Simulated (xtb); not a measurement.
**GFN0-xTB run of Si2H3ClF (SMILES F[Si]([SiH3])Cl)**

What is the vertical doublet–quartet gap of Si2H3ClF at GFN0-xTB? 

The results are computed with xtb 6.7.1.

11 further runs of the same task are left out: 11 set aside as unsound or not needed.

## (1) The molecule

The species is Si2H3ClF (7 atoms), meant as a doublet with charge 0. SMILES: `F[Si]([SiH3])Cl`. The shape is that of a PBE0-D4/def2-TZVP optimisation.

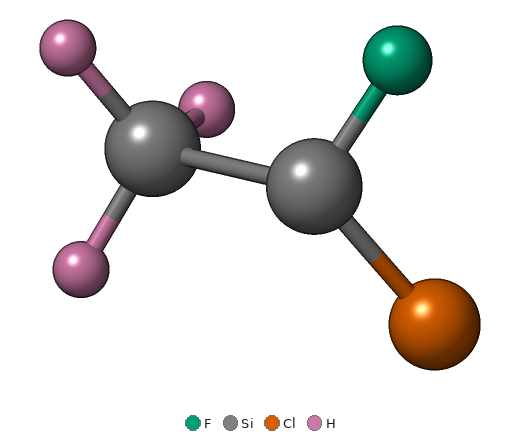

The structure, seen from a chosen angle (fluorine teal, silicon grey, chlorine orange, hydrogen pink).

## (2) Energy and forces at GFN0-xTB

input.inp reads:

```
$chrg 0
$spin 1
$end
```

start.xyz reads:

```xyz
7

F     -0.397300    -2.154200     0.999100
Si    -1.049500    -0.894500     0.251900
Si     0.534200     0.848100     0.105900
Cl    -1.541500    -1.516100    -1.647200
H     -0.126400     1.966500    -0.612300
H      0.889700     1.271000     1.484000
H      1.752100     0.411400    -0.627000
```

Started as:

```bash
$ xtb start.xyz --gfn 0 --grad --input input.inp | tee xtb.out
```

The program printed:

```text
* xtb version 6.7.1
[...]
          :  # basis functions                  40          :
[...]
          :  # electrons                        25          :
[...]
 Zeroth order Hamiltonian       ...        0 min,  0.000 sec ( 12.540%)
[...]
         ::                     SUMMARY                     ::
         :::::::::::::::::::::::::::::::::::::::::::::::::::::
         :: total energy             -13.445205214769 Eh    ::
         :: gradient norm              0.039997138074 Eh/a0 ::
         :: HOMO-LUMO gap              1.909370865904 eV    ::
         ::.................................................::
         :: H0 energy                -13.399361472058 Eh    ::
         :: repulsion energy           0.068448713506 Eh    ::
         :: electrostat energy        -0.112481961409 Eh    ::
         :: -> Gsolv                   0.000000000000 Eh    ::
         ::    -> Gsasa                0.000000000000 Eh    ::
         ::    -> Gshift               0.000000000000 Eh    ::
         :: dispersion energy         -0.001810494808 Eh    ::
         :: short-range corr.          0.000000000000 Eh    ::
         :: add. restraining           0.000000000000 Eh    ::
         :: total charge               0.000000000000 e     ::
         :::::::::::::::::::::::::::::::::::::::::::::::::::::
[...]
        13        1.0000           -0.3185880              -8.6692 (HOMO)
        14                         -0.2484199              -6.7599 (LUMO)
[...]
     #   Z          covCN         q      C6AA      α(0)
     1   9 F        0.705    -0.291    12.278     4.038
     2  14 Si       2.433     0.478   202.059    30.298
     3  14 Si       3.660     0.383   141.669    22.019
     4  17 Cl       0.803    -0.315   107.091    15.818
     5   1 H        0.912    -0.090     5.215     3.572
     6   1 H        0.912    -0.091     5.250     3.584
     7   1 H        0.911    -0.074     4.742     3.406
[...]
     #   Z sym  total        # sym  WBO       # sym  WBO       # sym  WBO
 ---------------------------------------------------------------------------
     1   9 F    1.143 --     2 Si   1.089
     2  14 Si   3.361 --     4 Cl   1.100     1 F    1.089     3 Si   1.063
     3  14 Si   3.730 --     2 Si   1.063     6 H    0.862     5 H    0.862
                             7 H    0.862
     4  17 Cl   1.180 --     2 Si   1.100
     5   1 H    0.910 --     3 Si   0.862
     6   1 H    0.910 --     3 Si   0.862
     7   1 H    0.909 --     3 Si   0.862
 ---------------------------------------------------------------------------
[...]
          | TOTAL ENERGY              -13.445205214769 Eh   |
          | GRADIENT NORM               0.039997138074 Eh/α |
          | HOMO-LUMO GAP               1.909370865904 eV   |
           -------------------------------------------------
[...]
```

Standard error:

```text
normal termination of xtb
```

It took 0.042 s on 1 thread of Intel Xeon Platinum 8259CL at 2.50GHz (Skylake/Cascade Lake), shared host.

## (3) The quartet

.CHRG reads:

```
0
```

.UHF reads:

```
3
```

geom.xyz reads:

```xyz
7

F     -0.39730    -2.15420     0.99910
Si    -1.04950    -0.89450     0.25190
Si     0.53420     0.84810     0.10590
Cl    -1.54150    -1.51610    -1.64720
H     -0.12640     1.96650    -0.61230
H      0.88970     1.27100     1.48400
H      1.75210     0.41140    -0.62700
```

Started as:

```bash
$ xtb geom.xyz --grad --gfn0 > run.log 2> xtb.err
```

The program printed:

```text
* xtb version 6.7.1
[...]
[WARNING] Please study the warnings concerning your input carefully
-1- prog_main_parseArguments: The use of '--gfn0' is discouraged, please use '--gfn 0' next time
########################################################################
[...]
          :  # basis functions                  40          :
[...]
          :  # electrons                        25          :
[...]
 Zeroth order Hamiltonian       ...        0 min,  0.000 sec ( 12.555%)
[...]
         ::                     SUMMARY                     ::
         :::::::::::::::::::::::::::::::::::::::::::::::::::::
         :: total energy             -13.294888275328 Eh    ::
         :: gradient norm              0.049834166958 Eh/a0 ::
         :: HOMO-LUMO gap              0.071197095745 eV    ::
         ::.................................................::
         :: H0 energy                -13.249044532618 Eh    ::
         :: repulsion energy           0.068448713506 Eh    ::
         :: electrostat energy        -0.112481961409 Eh    ::
         :: -> Gsolv                   0.000000000000 Eh    ::
         ::    -> Gsasa                0.000000000000 Eh    ::
         ::    -> Gshift               0.000000000000 Eh    ::
         :: dispersion energy         -0.001810494808 Eh    ::
         :: short-range corr.          0.000000000000 Eh    ::
         :: add. restraining           0.000000000000 Eh    ::
         :: total charge               0.000000000000 e     ::
         :::::::::::::::::::::::::::::::::::::::::::::::::::::
[...]
        14        0.7985           -0.2484199              -6.7599 (HOMO)
        15        0.2015           -0.2458035              -6.6887 (LUMO)
[...]
     #   Z          covCN         q      C6AA      α(0)
     1   9 F        0.705    -0.291    12.278     4.038
     2  14 Si       2.433     0.478   202.059    30.298
     3  14 Si       3.660     0.383   141.669    22.019
     4  17 Cl       0.803    -0.315   107.091    15.818
     5   1 H        0.912    -0.090     5.215     3.572
     6   1 H        0.912    -0.091     5.250     3.584
     7   1 H        0.911    -0.074     4.742     3.406
[...]
     #   Z sym  total        # sym  WBO       # sym  WBO       # sym  WBO
 ---------------------------------------------------------------------------
     1   9 F    1.229 --     2 Si   1.123
     2  14 Si   3.079 --     1 F    1.123     4 Cl   1.108     3 Si   0.760
     3  14 Si   3.427 --     7 H    0.861     5 H    0.850     6 H    0.837
                             2 Si   0.760
     4  17 Cl   1.270 --     2 Si   1.108
     5   1 H    0.909 --     3 Si   0.850
     6   1 H    0.906 --     3 Si   0.837
     7   1 H    0.915 --     3 Si   0.861
 ---------------------------------------------------------------------------
[...]
          | TOTAL ENERGY              -13.294888275328 Eh   |
          | GRADIENT NORM               0.049834166958 Eh/α |
          | HOMO-LUMO GAP               0.071197095745 eV   |
           -------------------------------------------------
[...]
```

Standard error:

```text
normal termination of xtb
```

Run time: 0.043 s. Hardware: 1 thread of Intel Xeon Platinum 8259CL at 2.50GHz (Skylake/Cascade Lake), shared host.

## (4) What came out

Level: GFN0-xTB.

| quantity | value |
| --- | --- |
| doublet: total energy | -13.44521 Eh |
| doublet: dipole moment | 1.85 D |
| doublet: HOMO energy (partly filled) | -8.67 eV |
| doublet: LUMO energy | -6.76 eV |
| doublet: dispersion energy | -4.75 kJ/mol |
| doublet: largest force on an atom | 1.561 eV/Å |
| doublet: mean polarisability (D4 model) | 82.7 bohr³ |
| quartet: total energy | -13.29489 Eh |
| quartet: dipole moment | 2.37 D |
| quartet: HOMO energy (partly filled) | -6.76 eV |
| quartet: LUMO energy | -6.69 eV |
| quartet: dispersion energy | -4.75 kJ/mol |
| quartet: largest force on an atom | 1.536 eV/Å |
| quartet: mean polarisability (D4 model) | 82.7 bohr³ |
| vertical energy of the quartet above the doublet | 4.090 eV |

What this shows: The method runs without spin polarisation, so open shells lack the exchange term that lowers high spin: such gaps come out too high and can have the wrong sign. The largest force (doublet) is 1.56 eV/Å: the shape isn't a stationary point for this species at this level. At this shape the quartet lies 4.09 eV (94 kcal/mol) above the doublet.
